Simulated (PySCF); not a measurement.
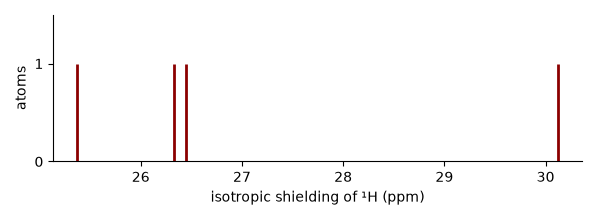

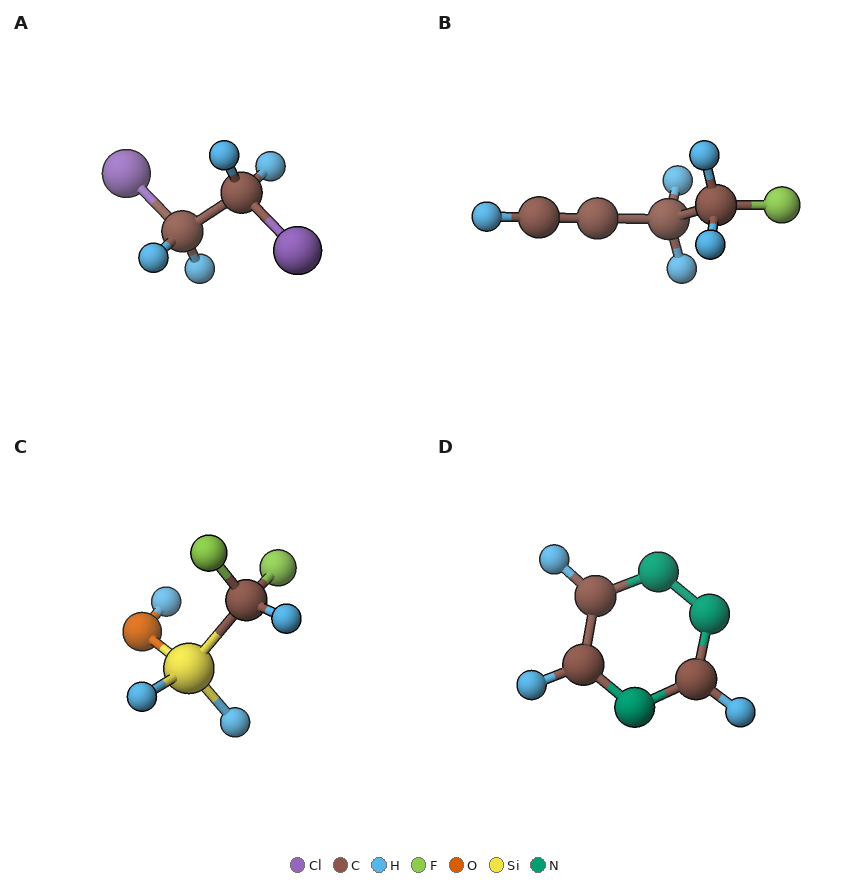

The sticks are computed shieldings of one of the molecules, for one fixed geometry (PBE0-D3(BJ)/def2-SVP) with near-equal lines merged to their mean. Low shielding means a high chemical shift. Method: GIAO mPW1PW91/pcSseg-2 NMR shielding, non-relativistic, gas phase (PySCF 2.14.0).

### Match the spectrum to a structure.

C, `O[SiH2]C(F)F`. Its 4 H atoms give lines at 25.37, 26.33, 26.45, 30.12 ppm.

Run times: 4 timed runs behind this (mPW1PW91/pcSseg-2 NMR shielding; inputs of 8 to 10 atoms) needed 15 to 26 s of wall time each, on one thread (processor not recorded).
